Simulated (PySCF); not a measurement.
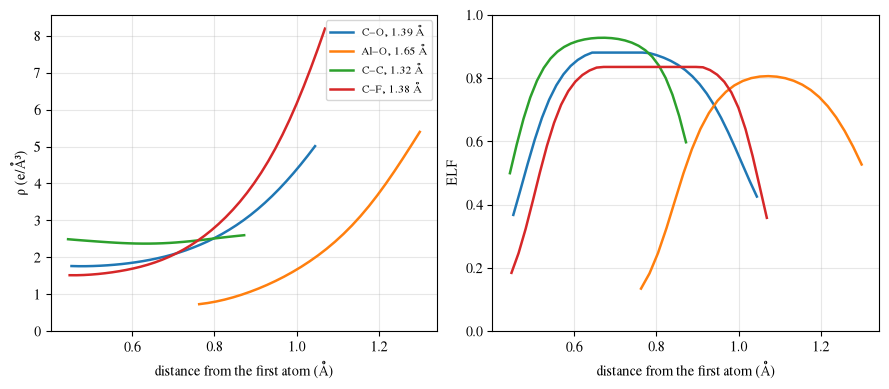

*C5H10AlFO. Electron density and electron localisation function along straight lines between neighbouring atoms. The curves leave out the atomic cores.*

Geometry: GFN2-xTB.

Level of theory: PBE0/pcSseg-1, SCF density, gas phase, non-relativistic (PySCF).

```xyz
18

C     3.4386    0.9869   -0.3003
O     2.1739    0.4836   -0.0068
Al    0.7009   -0.1566    0.3689
C    -0.4318   -1.3506   -0.8169
C    -1.8732   -1.2357   -0.2757
C    -2.4911    0.0989   -0.5332
C    -1.8806    1.2600   -0.4231
F    -0.5593    1.3367   -0.0367
H     4.0736    0.1957   -0.7080
H     3.3651    1.7944   -1.0343
H     3.9064    1.3786    0.6066
H     0.3713   -0.2245    1.8701
H    -0.1634   -2.4135   -0.7722
H    -0.4512   -1.1167   -1.8909
H    -1.8498   -1.3876    0.8107
H    -2.5215   -2.0090   -0.6985
H    -3.5290    0.1243   -0.8329
H    -2.2878    2.2412   -0.6033
```

> What can be read from the curves?

C–O (1.39 Å): the density is about 2.1 e/Å³ at the midpoint, with its minimum of 1.8 e/Å³ about 0.5 Å from C; the ELF peaks at about 0.90 between the atoms, as expected for a polar covalent bond.
Al–O (1.65 Å): ρ at the midpoint is about 0.85 e/Å³; the ELF peaks at about 0.80 in the valence shell of O, 0.6 Å from its nucleus, and is about 0.35 at the midpoint.
C–C (1.32 Å): ρ at the midpoint is about 2.4 e/Å³; the ELF peaks at about 0.95 between the atoms (a short, multiple covalent bond).
C–F (1.38 Å): ρ at the midpoint is about 2 e/Å³, with its minimum of 1.5 e/Å³ about 0.5 Å from C; the ELF peaks at about 0.85 between the atoms; a shared but strongly polarised pair.

Cost: the PBE0/pcSseg-1 NMR shielding run behind this (18 atoms in its input) took 63 s of wall time on one thread of Arm Neoverse V1, with a peak memory of 0.9 GiB. The host was shared with other jobs.
